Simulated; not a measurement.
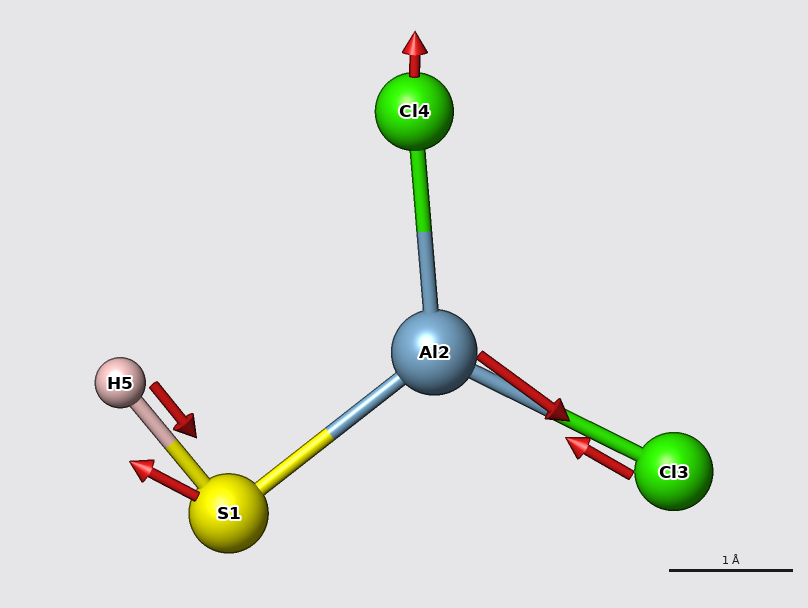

Arrows show the forces on the atoms, 0.4 Å of arrow for 1 eV/Å; forces under a tenth of the largest aren't drawn. Level of theory: PBE-D4/def2-TZVPP.

On which atom is the force largest, and how large is it?

On Al2: 2.35 eV/Å.

Along which bond is the force strongest?

Al2–Cl3, now 2.228 Å: the forces pull its atoms together, so a first step downhill shortens it.

List the force components in the frame of the picture (x right, y up, z towards the viewer), in eV/Å.

```
atom     Fx     Fy     Fz
  S1  −1.40   0.73   0.32
 Al2   1.85  −1.36  −0.49
 Cl3  −1.35   0.78   0.32
 Cl4   0.01   0.94   0.21
  H5   0.89  −1.10  −0.36
```

Timing: the PBE-D4/def2-TZVPP run behind this (5 atoms in its input) took 2.5 s of wall time on 4 threads of Arm Neoverse N1. The host was shared, so the time is rough. The program was a development build.
